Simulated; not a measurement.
# TlW2: a trial structure relaxed

Aim: relax TlW2 from this start, MoSi2 (C11b) type (I4/mmm, No. 139), and see where it ends.

Method: DFT PBE, scalar-relativistic, plane waves, PAW.

### 1 The system as given

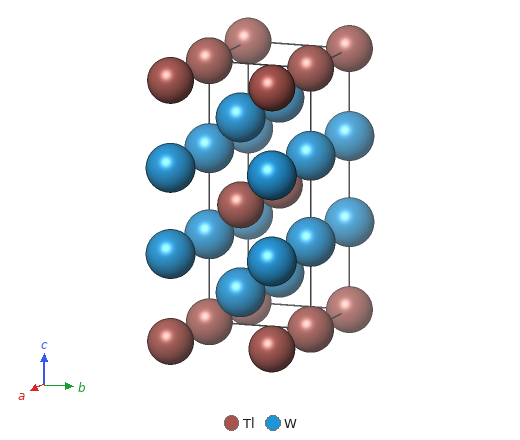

The starting structure, seen slightly off an axis (thallium brown, tungsten blue). 2×1×1 cells are drawn. Atoms on the faces are drawn again on the opposite ones. The cell drawn here is the conventional one.

Coordinates:

```cif
data_structure
_symmetry_space_group_name_H-M 'I4/mmm'
_symmetry_Int_Tables_number 139
_cell_length_a 3.6358
_cell_length_b 3.6358
_cell_length_c 8.9190
_cell_angle_alpha 90.000
_cell_angle_beta 90.000
_cell_angle_gamma 90.000
_cell_volume 117.90
loop_
_atom_site_label
_atom_site_type_symbol
_atom_site_symmetry_multiplicity
_atom_site_Wyckoff_symbol
_atom_site_fract_x
_atom_site_fract_y
_atom_site_fract_z
_atom_site_occupancy
Tl1 Tl 2 a 0.00000 0.00000 0.00000 1
W1 W 4 e 0.50000 0.50000 0.16500 1
```

### 2 A first look at the start

input.yaml

```yaml
crystal:
  lattice:
    - [-1.8178848826, 1.8178848826, 4.4594988526]
    - [1.8178848826, -1.8178848826, 4.4594988526]
    - [1.8178848826, 1.8178848826, -4.4594988526]
  atoms:
    - { symbol: Tl, position: [0.0, 0.0, 0.0] }
    - { symbol: W, position: [0.665, 0.665, 0.0] }
    - { symbol: W, position: [0.335, 0.335, 0.0] }
basis:
  ecutwfc: 420
kpoints:
  mp_grid: { grid: [8, 8, 8] }
hamiltonian:
  xc: pbe
scf:
  occupations: { method: gaussian, width: 0.1 }
  lower_state_search: "off"
output:
  forces: true
  stress: true
  eigenvalues: true
```

Run with:

```
dft run input.yaml --threads 1 --pin off --max-ram 2560MiB --backend cpu --events-out ev --progress --plain --runs-dir out
```

The program printed (excerpt; [...] marks lines left out):

```text
Warning: RAYON_NUM_THREADS=1 ignored (pool sized by the plan → 1); use --threads N
[...]
Pseudopotentials: kind: paw
Pseudopotential: Tl, paw, valence charge 13, recommended cutoff 420 eV (normal), Tl.paw
Pseudopotential: W, paw, valence charge 14, recommended cutoff 420 eV (normal), W.paw
Functional definition: PBE
[...]
Crystal: 3 atoms, lattice volume = 58.949 Å³
Basis set: ecut = 420 eV, 1147 PW (Γ), FFT grids on a1+a3, a2+a3, a3, exchange–correlation on 50×50×72 points (8 copies of the dense FFT grid, shifted against one another)
Bands: 25, of which v1, the nominal top of the filled ones, is band 21 counted from 1 (20 counted from 0)
Symmetry: 16 space group operations
Space group: I4/mmm (ITA 139), of the structure as read, at distance tolerance 3.9e-5 Å
k-points: 59 of 512
[...]
SCF iter   1: F=—  HF=-32210.609767 eV  |F-HF|=—  |Δ(HF+E_count)|=         —  Δρ=5.85e-3  dr2=2.78e-2  ethr=1.77e-3  ⟨swp⟩=5.2  Hψ=6297  notcnv=0
[...]
SCF iter   6: F=-32210.602380 eV  HF=-32210.602380 eV  |F-HF|=6.18e-10  |Δ(HF+E_count)|=   5.15e-8  Δρ=4.59e-6  dr2=8.39e-9  ethr=2.44e-10  ⟨swp⟩=6.2  Hψ=5937  notcnv=0
[...]
SCF converged after 6 iterations
Free energy (F): -32210.602380 eV
[...]
E sigma→0 (E₀):  -32210.595638 eV
Entropy (-TS):   -0.013485 eV (-4.495 meV/atom)
Fermi energy:    17.420707 eV
[...]
--- Forces (eV/Å), atoms counted from 1 ---
  atom   1  Tl    -0.00000000     0.00000000    -0.00000000
  atom   2  W      0.00000000    -0.00000000     1.71671117
  atom   3  W      0.00000000    -0.00000000    -1.71671117
[...]
--- Stress (GPa, compression-positive) ---
      -15.901974       0.000000       0.000000
        0.000000     -15.901974       0.000000
        0.000000       0.000000     -11.549593
  P = ⅓ Tr σ = -14.4512 GPa (-144.512 kbar)
--- Band table (eV; the first three rows and the last of 59) ---
  k-point 0: bands = ["-56.9125", "-56.8634", "-21.2294", "-21.2294", "-21.1359", "-21.0224", "-21.0224", "-20.7779", "5.3467", "5.5041", "5.6275", "5.6698", "5.6698", "6.8690", "13.4554", "14.2109", "15.5877", "16.1087", "16.1087", "16.6067", "17.2596", "17.2596", "17.3060", "18.8043", "19.3951"]
[...]
```

Run time: 4 s. Hardware: 1 thread of Intel Xeon at 2.80GHz (Skylake/Cascade Lake), shared host; peak memory 0.42 GiB.

The probe gives pressure -14.5 GPa, largest force 1.72 eV/Å, gap on this mesh none (metal). Stress or forces are large, so a loose relaxation on a coarse mesh comes first.

### 3 Coarse relaxation

input.yaml, as its differences from that of step 2:

```diff
@@ -12,3 +12,3 @@
 kpoints:
-  mp_grid: { grid: [8, 8, 8] }
+  mp_grid: { grid: [6, 6, 6] }
 hamiltonian:
@@ -22 +22,6 @@
   eigenvalues: true
+relax:
+  adjacent_minimum: "off"
+  f_tol: 0.04
+  max_steps: 70
+  cell: { stress_tol: 0.4 }
```

Run with:

```
dft run input.yaml --threads 1 --pin off --max-ram 2560MiB --backend cpu --events-out ev --progress --plain --runs-dir out
```

The program printed:

```text
Warning: RAYON_NUM_THREADS=1 ignored (pool sized by the plan → 1); use --threads N
basis.fft_grid_basis auto: the FFT boxes are laid along the combinations [[1, 0, 1], [0, 1, 1], [0, 0, 1]] of the cell's own vectors, 3.636, 3.636 and 5.147 Å long. The dense box has 25×25×36 points. Along the cell's own vectors, as sized, it would have 36×36×36, 2.07 times as many. Of the 16 symmetry operations that the crystal satisfies within crystal.symmetry.tolerance (time reversal apart; of a slab, those that keep its plane) the dense box along the cell's own vectors carries 16, and the one as laid loses 12 of those. basis.fft_grid_basis: typed keeps the cell's own vectors: state it where this run's energies or levels are differenced outside the engine with another run's, or held beside a run that keeps those vectors.
Engine: dft, x86_64-unknown-linux-gnu
Pseudopotentials: kind: paw
Pseudopotential: Tl, paw, valence charge 13, recommended cutoff 420 eV (normal), Tl.paw
Pseudopotential: W, paw, valence charge 14, recommended cutoff 420 eV (normal), W.paw
Functional definition: PBE
  parameter kappa = 0.804
  parameter beta = 0.06672455060314922
  exchange = pbe_x(kappa = kappa, mu = beta*pi^2/3)
  correlation = pbe_c(beta = beta)
Crystal: 3 atoms, lattice volume = 58.949 Å³
Basis set: ecut = 420 eV, 1147 PW (Γ), FFT grids on a1+a3, a2+a3, a3, exchange–correlation on 50×50×72 points (8 copies of the dense FFT grid, shifted against one another)
Bands: 25, of which v1, the nominal top of the filled ones, is band 21 counted from 1 (20 counted from 0)
Symmetry: 16 space group operations
Space group: I4/mmm (ITA 139), of the structure as read, at distance tolerance 3.9e-5 Å
k-points: 30 of 216
Non-local potential: Tl, projectors of the file, l = 0: 2, l = 1: 2, l = 2: 2, l = 3: 1
Non-local potential: W, projectors of the file, l = 0: 3, l = 1: 2, l = 2: 2, l = 3: 1
PAW form: soft (Blöchl's): semilocal exchange-correlation on the pseudo side does not see the compensation charge
PAW one-centre angular grid: Tl, 590 points (default); XC on 64 Gauss nodes
PAW one-centre angular grid: W, 590 points (default); XC on 64 Gauss nodes
Initial density: superposition of atomic densities (neutral atoms: chi_scale 0, normalization atom), corrected by the library's trained network
Initial wavefunctions: pseudopotential atomic-orbital guess
Functional: x = pbe(κ = 0.804, μ = 0.2195149727645171), c = pbe(β = 0.06672455060314922)
SCF iter   1: F=—  HF=-32210.596250 eV  |F-HF|=—  |Δ(HF+E_count)|=         —  Δρ=5.58e-3  dr2=2.55e-2  ethr=1.77e-3  ⟨swp⟩=5.3  Hψ=3207  notcnv=0
preconditioner: auto → Kerker (q_TF=auto, 2.568 Å⁻¹)  [metal: Δε(μ)=0.033 eV  Ē_g=8.189 eV  σ=0.100 eV  W_gap=0.18  n_scr=14 (ndim 8)  ℏωp=24.2 eV  f_vac=0.000  D(μ)=3.38/eV (n_scr^D=32)]
SCF iter   2: F=—  HF=-32210.591951 eV  |F-HF|=—  |Δ(HF+E_count)|=   4.30e-3  Δρ=3.22e-3  dr2=9.19e-3  ethr=6.21e-5  ⟨swp⟩=1.0  Hψ=997  notcnv=0
SCF iter   3: F=—  HF=-32210.589742 eV  |F-HF|=—  |Δ(HF+E_count)|=   2.21e-3  Δρ=4.62e-4  dr2=1.84e-4  ethr=2.24e-5  ⟨swp⟩=2.0  Hψ=958  notcnv=0
SCF iter   4: F=—  HF=-32210.589695 eV  |F-HF|=—  |Δ(HF+E_count)|=   4.67e-5  Δρ=1.03e-4  dr2=7.57e-6  ethr=4.49e-7  ⟨swp⟩=2.0  Hψ=970  notcnv=0
SCF iter   5: F=—  HF=-32210.589693 eV  |F-HF|=—  |Δ(HF+E_count)|=   2.59e-6  Δρ=2.22e-5  dr2=2.96e-7  ethr=1.85e-8  ⟨swp⟩=2.1  Hψ=1005  notcnv=0
SCF iter   6: F=-32210.589692 eV  HF=-32210.589692 eV  |F-HF|=1.20e-9  |Δ(HF+E_count)|=   5.46e-8  Δρ=4.57e-6  dr2=8.83e-9  ethr=2.44e-10  ⟨swp⟩=6.2  Hψ=3003  notcnv=0
SCF 1 converged in 6 iterations: F = -32210.589692 eV  dr2 = 8.83e-9
relax step   1: F+E_penalty+E_count = -32210.58969249 eV  Δ(F+E_penalty+E_count) = +0.000e0 eV  max|allowed force component| = 1.594e0 eV/Å  Δτ_max = 0.0000 Å  P = -14.469 GPa  Ω = 58.949 Å³  (6 SCF iters, dr2 threshold 1.00e-7 eV, accepted)
Crystal: 3 atoms, lattice volume = 51.792 Å³
Basis set: ecut = 420 eV, 1039 PW (Γ), FFT grids on a1+a3, a2+a3, a3, exchange–correlation on 50×50×72 points (8 copies of the dense FFT grid, shifted against one another)
Initial density: handed on by an earlier stage of this run
Initial wavefunctions: those handed on with the density
iter 1 solved again at ethr=6.63e-4 eV; its pass at ethr=3.10e-3 eV (dr2=2.72e-1 eV) is discarded
SCF iter   1: F=—  HF=-32211.068717 eV  |F-HF|=—  |Δ(HF+E_count)|=         —  Δρ=1.92e-2  dr2=2.70e-1  ethr=6.63e-4  ⟨swp⟩=1.0  Hψ=4287  notcnv=0
preconditioner: auto → none  [insulator: Δε(μ)=0.097 eV  Ē_g=8.797 eV  σ=0.100 eV  W_gap=0.51  n_scr=14 (ndim 8)  ℏωp=25.8 eV  f_vac=0.000  D(μ)=2.01/eV (n_scr^D=14)  ε∞_Penn≈9.6]
SCF iter   2: F=—  HF=-32211.008138 eV  |F-HF|=—  |Δ(HF+E_count)|=   6.06e-2  Δρ=8.27e-3  dr2=3.62e-2  ethr=6.59e-4  ⟨swp⟩=2.1  Hψ=1131  notcnv=0
SCF iter   3: F=—  HF=-32210.999772 eV  |F-HF|=—  |Δ(HF+E_count)|=   8.37e-3  Δρ=4.25e-3  dr2=3.89e-3  ethr=8.83e-5  ⟨swp⟩=2.1  Hψ=1215  notcnv=0
SCF iter   4: F=—  HF=-32210.999999 eV  |F-HF|=—  |Δ(HF+E_count)|=   2.27e-4  Δρ=1.32e-3  dr2=3.19e-4  ethr=9.50e-6  ⟨swp⟩=2.1  Hψ=958  notcnv=0
SCF iter   5: F=—  HF=-32211.000071 eV  |F-HF|=—  |Δ(HF+E_count)|=   7.26e-5  Δρ=2.02e-4  dr2=9.61e-6  ethr=7.79e-7  ⟨swp⟩=2.5  Hψ=1272  notcnv=0
SCF iter   6: F=—  HF=-32211.000071 eV  |F-HF|=—  |Δ(HF+E_count)|=   4.71e-7  Δρ=2.88e-5  dr2=1.50e-7  ethr=7.32e-10  ⟨swp⟩=4.5  Hψ=3631  notcnv=0
SCF iter   7: F=-32211.000071 eV  HF=-32211.000071 eV  |F-HF|=3.97e-10  |Δ(HF+E_count)|=   3.74e-8  Δρ=5.07e-6  dr2=5.17e-9  ethr=3.65e-10  ⟨swp⟩=2.1  Hψ=2590  notcnv=0
SCF 2 converged in 7 iterations: F = -32211.000071 eV  dr2 = 5.17e-9
relax step   2: F+E_penalty+E_count = -32211.00007100 eV  Δ(F+E_penalty+E_count) = -4.104e-1 eV  max|allowed force component| = 1.284e0 eV/Å  Δτ_max = 0.1549 Å  P = +12.714 GPa  Ω = 51.792 Å³  energy of the carried Pulay correction = +2.891e-3 eV  (7 SCF iters, dr2 threshold 3.00e-7 eV, accepted)
Crystal: 3 atoms, lattice volume = 54.112 Å³
Basis set: ecut = 420 eV, 1055 PW (Γ), FFT grids on a1+a3, a2+a3, a3, exchange–correlation on 50×50×72 points (8 copies of the dense FFT grid, shifted against one another)
iter 1 solved again at ethr=1.13e-4 eV; its pass at ethr=3.10e-3 eV (dr2=4.62e-2 eV) is discarded
SCF iter   1: F=—  HF=-32211.284382 eV  |F-HF|=—  |Δ(HF+E_count)|=         —  Δρ=7.07e-3  dr2=4.56e-2  ethr=1.13e-4  ⟨swp⟩=1.0  Hψ=4154  notcnv=0
preconditioner: auto → Kerker (q_TF=auto, 2.605 Å⁻¹)  [metal: Δε(μ)=0.090 eV  Ē_g=8.812 eV  σ=0.100 eV  W_gap=0.43  n_scr=14 (ndim 8)  ℏωp=25.2 eV  f_vac=0.000  D(μ)=1.67/eV (n_scr^D=10)]
SCF iter   2: F=—  HF=-32211.277553 eV  |F-HF|=—  |Δ(HF+E_count)|=   6.83e-3  Δρ=4.15e-3  dr2=1.82e-2  ethr=1.11e-4  ⟨swp⟩=1.2  Hψ=757  notcnv=0
SCF iter   3: F=—  HF=-32211.272761 eV  |F-HF|=—  |Δ(HF+E_count)|=   4.79e-3  Δρ=7.13e-4  dr2=5.44e-4  ethr=4.45e-5  ⟨swp⟩=2.0  Hψ=965  notcnv=0
SCF iter   4: F=—  HF=-32211.272620 eV  |F-HF|=—  |Δ(HF+E_count)|=   1.41e-4  Δρ=1.77e-4  dr2=1.13e-5  ethr=1.33e-6  ⟨swp⟩=2.0  Hψ=999  notcnv=0
SCF iter   5: F=—  HF=-32211.272613 eV  |F-HF|=—  |Δ(HF+E_count)|=   6.80e-6  Δρ=3.52e-5  dr2=5.48e-7  ethr=2.76e-8  ⟨swp⟩=2.3  Hψ=1043  notcnv=0
SCF iter   6: F=-32211.272613 eV  HF=-32211.272613 eV  |F-HF|=8.73e-11  |Δ(HF+E_count)|=  7.82e-10  Δρ=6.08e-6  dr2=1.57e-8  ethr=7.32e-10  ⟨swp⟩=5.7  Hψ=3047  notcnv=0
the search or the solves at the SCF's close seem to have found levels that the self-consistency loop had missed (the run counts 1). By its estimate they hold under 1e-12 electrons; where the run keeps them, the occupations were computed again with them
SCF 3 converged in 6 iterations: F = -32211.272613 eV  dr2 = 1.57e-8
relax step   3: F+E_penalty+E_count = -32211.27261329 eV  Δ(F+E_penalty+E_count) = -2.725e-1 eV  max|allowed force component| = 6.105e-1 eV/Å  Δτ_max = 0.0323 Å  P = +0.180 GPa  Ω = 54.112 Å³  energy of the carried Pulay correction = +1.914e-3 eV  (6 SCF iters, dr2 threshold 3.00e-7 eV, accepted)
[... 12 lines left out ...]
relax step   4: F+E_penalty+E_count = -32211.36046670 eV  Δ(F+E_penalty+E_count) = -8.785e-2 eV  max|allowed force component| = 1.868e-1 eV/Å  Δτ_max = 0.0527 Å  P = +3.377 GPa  Ω = 53.979 Å³  energy of the carried Pulay correction = +1.969e-3 eV  (6 SCF iters, dr2 threshold 3.00e-7 eV, accepted)
[... 12 lines left out ...]
relax step   5: F+E_penalty+E_count = -32211.37248908 eV  Δ(F+E_penalty+E_count) = -1.202e-2 eV  max|allowed force component| = 3.410e-1 eV/Å  Δτ_max = 0.0046 Å  P = +0.907 GPa  Ω = 54.698 Å³  energy of the carried Pulay correction = +1.673e-3 eV  (6 SCF iters, dr2 threshold 3.00e-7 eV, accepted)
[... 11 lines left out ...]
relax step   6: F+E_penalty+E_count = -32211.38008941 eV  Δ(F+E_penalty+E_count) = -7.600e-3 eV  max|allowed force component| = 4.902e-2 eV/Å  Δτ_max = 0.0142 Å  P = +0.166 GPa  Ω = 55.141 Å³  energy of the carried Pulay correction = +1.493e-3 eV  (6 SCF iters, dr2 threshold 3.00e-7 eV, accepted)
[... 13 lines left out ...]
relax step   7: F+E_penalty+E_count = -32211.38032690 eV  Δ(F+E_penalty+E_count) = -2.375e-4 eV  max|allowed force component| = 6.471e-4 eV/Å  Δτ_max = 0.0037 Å  P = +0.050 GPa  Ω = 55.256 Å³  energy of the carried Pulay correction = +1.447e-3 eV  (6 SCF iters, dr2 threshold 1.50e-7 eV, accepted)
Basis set: ecut = 420 eV, 1085 PW (Γ), FFT grids on a1+a3, a2+a3, a3, exchange–correlation on 48×48×80 points (8 copies of the dense FFT grid, shifted against one another)
Initial wavefunctions: pseudopotential atomic-orbital guess (no wavefunctions were taken with the density)
iter 1 solved again at ethr=1.60e-8 eV; its pass at ethr=3.10e-3 eV (dr2=6.56e-6 eV) is discarded
SCF iter   1: F=—  HF=-32211.380082 eV  |F-HF|=—  |Δ(HF+E_count)|=         —  Δρ=2.79e-4  dr2=3.91e-6  ethr=1.60e-8  ⟨swp⟩=3.7  Hψ=5354  notcnv=0
preconditioner: auto → Kerker (q_TF=auto, 2.596 Å⁻¹)  [metal: Δε(μ)=0.047 eV  Ē_g=8.692 eV  σ=0.100 eV  W_gap=0.25  n_scr=12 (ndim 8)  ℏωp=25.0 eV  f_vac=0.000  D(μ)=1.95/eV (n_scr^D=10)]
SCF iter   2: F=—  HF=-32211.380109 eV  |F-HF|=—  |Δ(HF+E_count)|=   2.69e-5  Δρ=1.47e-4  dr2=1.09e-6  ethr=9.55e-9  ⟨swp⟩=1.0  Hψ=750  notcnv=0
SCF iter   3: F=—  HF=-32211.380119 eV  |F-HF|=—  |Δ(HF+E_count)|=   1.01e-5  Δρ=4.81e-6  dr2=5.21e-9  ethr=2.66e-9  ⟨swp⟩=2.1  Hψ=1163  notcnv=0
iter 4 did not close the SCF: its close was put off for the readings that it lacked (scf_convergence_deferred on its scf_iter line)
SCF iter   4: F=-32211.380119 eV  HF=-32211.380119 eV  |F-HF|=2.15e-10  |Δ(HF+E_count)|=   3.06e-9  Δρ=8.73e-7  dr2=5.07e-10  ethr=1.27e-11  ⟨swp⟩=2.0  Hψ=1252  notcnv=0
iter 5 did not close the SCF: its close was put off for the readings that it lacked (scf_convergence_deferred on its scf_iter line)
SCF iter   5: F=-32211.380119 eV  HF=-32211.380119 eV  |F-HF|=1.82e-11  |Δ(HF+E_count)|=  4.00e-11  Δρ=1.72e-7  dr2=2.09e-11  ethr=1.24e-12  ⟨swp⟩=2.1  Hψ=952  notcnv=0
SCF iter   6: F=-32211.380119 eV  HF=-32211.380119 eV  |F-HF|=7.28e-12  |Δ(HF+E_count)|=    0.00e0  Δρ=4.45e-8  dr2=1.89e-12  ethr=1.00e-12  ⟨swp⟩=2.0  Hψ=1824  notcnv=0
SCF 8 converged in 6 iterations: F = -32211.380119 eV  dr2 = 1.89e-12
relax step   8: F+E_penalty+E_count = -32211.38011895 eV  Δ(F+E_penalty+E_count) = +2.080e-4 eV  max|allowed force component| = 2.072e-4 eV/Å  Δτ_max = 0.0000 Å  P = +0.044 GPa  Ω = 55.256 Å³  stress off target by 1.19e-1 GPa  SCF on the basis re-selected at this cell (its energy is not comparable with the rows above)  (6 SCF iters)
basis re-selected at this cell: Δ(F+E_penalty+E_count) = +2.080e-4 eV, ΔP = -0.006 GPa vs the last step (what re-selecting the basis moved, of the pressure what is left beyond the Pulay correction that the steps carried, after the strain that the cell walked since its last selection, with what the two solves' SCF thresholds leave and, on support functions, any second-order correction that the steps lacked; it is no measure of the basis error at this ecutwfc). The dense FFT grid was sized anew with the basis: this SCF ran on 24×24×40 points, the steps before it on 25×25×36, so part of this shift can come from that change (see relax.cell in the input reference). This SCF's stress stands 1.19e-1 GPa from its target on what of the cell is left free (relax.cell.stress_tol is 4.00e-1 GPa) and its largest allowed force component is 2.07e-4 eV/Å (relax.f_tol is 4.00e-2 eV/Å): within both
SCF converged after 6 iterations
Free energy (F): -32211.380119 eV
Harris-Foulkes:  -32211.380119 eV  (|F-HF|=7.28e-12)
Internal energy: -32211.370346 eV  (E = F + TS)
E sigma→0 (E₀):  -32211.375233 eV
Entropy (-TS):   -0.009773 eV (-3.258 meV/atom)
Fermi energy:    18.772919 eV
--- Per-component energies (eV) ---
  E_band       = -154.667945
  E_kinetic    = 1237.429277
  E_local      = -2111.661971  (includes V_loc(G=0)·N_el)
  E_nonlocal   = 320.951377
  E_hartree    = 773.462981
  E_xc         = -762.040818
  E_vxc        = -617.120853  (∫ρ·V_xc dr)
  E_paw        = -27294.760007  (= ΣΔE_a)
  E_vpaw       = -531.191636  (= ΣTr[D̂ρ^β])
  E_aug_tail   = -0.000093  (compensation charges beyond the density's cutoff)
  E_ewald      = -4374.751091
  E_smearing   = -0.009773  (= −TS)
  E_closure    = 0.000000  (closes the sum)
  Σ components = -32211.380119   (vs F -32211.380119, Δ=0.00e0)
--- Forces (eV/Å), atoms counted from 1 ---
  atom   1  Tl     0.00000000    -0.00000000     0.00000000
  atom   2  W     -0.00000000    -0.00000000    -0.00020719
  atom   3  W      0.00000000     0.00000000     0.00020719
  max |Σ_I F_I| component: 8.67e-19 eV/Å
--- Stress (GPa, compression-positive) ---
        0.006188      -0.000000      -0.000000
       -0.000000       0.006188       0.000000
       -0.000000       0.000000       0.118884
  P = ⅓ Tr σ = 0.0438 GPa (0.438 kbar)
--- Band table (eV; the first three rows and the last of 30) ---
  k-point 0: bands = ["-55.2143", "-55.0635", "-19.6881", "-19.6881", "-19.5781", "-19.2886", "-19.0211", "-19.0211", "6.4622", "6.6698", "6.9894", "6.9894", "7.1232", "7.8684", "14.1910", "14.2760", "15.3766", "17.5458", "18.3994", "18.3994", "18.5962", "18.5962", "19.5824", "20.2567", "21.9257"]
  k-point 1: bands = ["-55.1938", "-55.0805", "-19.7446", "-19.6485", "-19.6458", "-19.1859", "-19.1417", "-19.0188", "6.6711", "6.7851", "6.8836", "6.9132", "6.9789", "8.7883", "14.5663", "14.9713", "14.9995", "16.8946", "17.0350", "17.8330", "18.5732", "19.5513", "20.8487", "20.8533", "22.4553"]
  k-point 2: bands = ["-55.1525", "-55.1144", "-19.8560", "-19.8135", "-19.5072", "-19.3433", "-19.0450", "-19.0142", "6.6549", "6.7026", "6.7757", "6.9414", "7.1615", "10.9645", "15.4073", "15.6358", "15.7072", "16.4603", "16.6713", "17.0164", "18.8026", "19.1316", "19.9461", "21.1562", "21.3428"]
  k-point 29: bands = ["-55.2138", "-55.0640", "-19.6892", "-19.6892", "-19.5534", "-19.3165", "-19.0196", "-19.0196", "6.4451", "6.5624", "6.9552", "6.9552", "7.1286", "9.2523", "11.0751", "14.3993", "16.2965", "17.4622", "18.0385", "18.0385", "19.4928", "19.9568", "20.1073", "20.1073", "22.6520"]
--- Relaxed structure (7 steps of the walk, 7 accepted, 1 SCFs on fresh bases) ---
  F+E_penalty+E_count = -32211.38011895 eV   max|allowed force component| = 2.072e-4 eV/Å   (the final SCF, on the basis selected at the relaxed cell)
  cell:  # Å, volume = 55.2555 Å³
    - [-1.6795861600082294, 1.6795861600082294, 4.896785979900629]
    - [1.6795861600082294, -1.6795861600082294, 4.896785979900629]
    - [1.6795861600082294, 1.6795861600082294, -4.896785979900629]
  atoms:
    - { symbol: Tl, position: [9.724879035260993e-19, 9.724879035260995e-19, 1.4252532196025378e-34] }
    - { symbol: W, position: [0.6861473978422261, 0.6861473978422261, 1.1506034041869182e-34] }
    - { symbol: W, position: [0.31385260215777416, 0.31385260215777416, -2.4957387041331415e-35] }
```

Wall time 20 s (1 thread of Intel Xeon at 2.80GHz (Skylake/Cascade Lake), shared host); peak memory 0.42 GiB.

Relaxation path:

```
step  energy from step 1 (eV/cell)  largest force component (eV/Å)  pressure (GPa)  volume (Å³)
   1                        0.0000                          1.5938          -14.47        58.95
   2                       -0.4104                          1.2838           12.71        51.79
   3                       -0.6829                          0.6105            0.18        54.11
   4                       -0.7708                          0.1868            3.38        53.98
   5                       -0.7828                          0.3410            0.91        54.70
   6                       -0.7904                          0.0490            0.17        55.14
   7                       -0.7906                          0.0006            0.05        55.26
   8                       -0.7904                          0.0002            0.04        55.26
```

Step 1 is the start. Step 8 repeats the geometry before it on a plane-wave basis chosen anew for that cell, so its energy need not be comparable with the rows above.

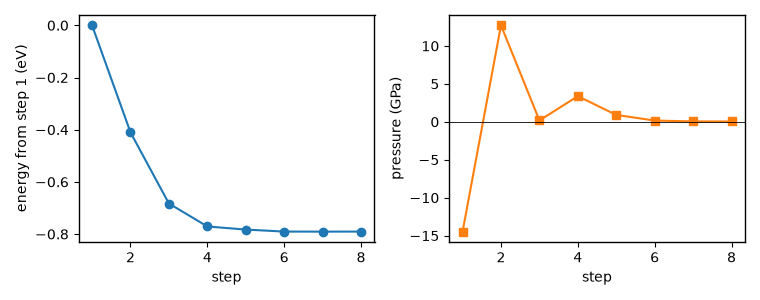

Energy and pressure along the relaxation.

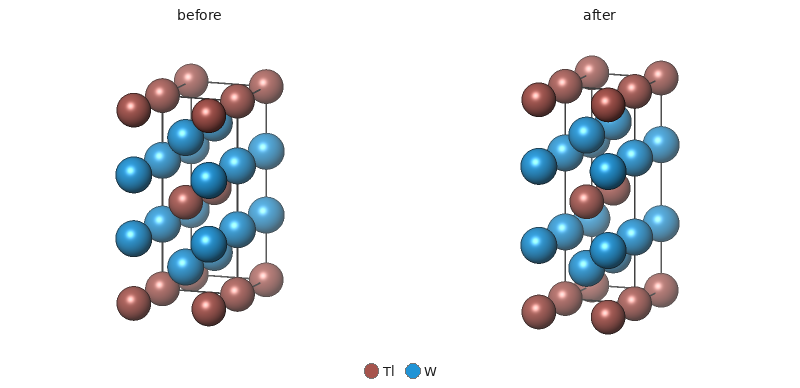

Before and after, at one scale.

Lengths and angles in the start's conventional setting:

|  | before | after | change |
| --- | --- | --- | --- |
| a (Å) | 3.636 | 3.359 | -7.6 % |
| b (Å) | 3.636 | 3.359 | -7.6 % |
| c (Å) | 8.919 | 9.794 | +9.8 % |
| volume (Å³/atom) | 19.65 | 18.42 | -6.3 % |
| shortest distance (Å) | 2.943 | 2.684 | -8.8 % |
| space group (0.01 Å) | I4/mmm | I4/mmm | same |

The run keeps the 16 symmetry operations of the start, so it could not have lowered the symmetry.

(Continued in part 2 of 2.)
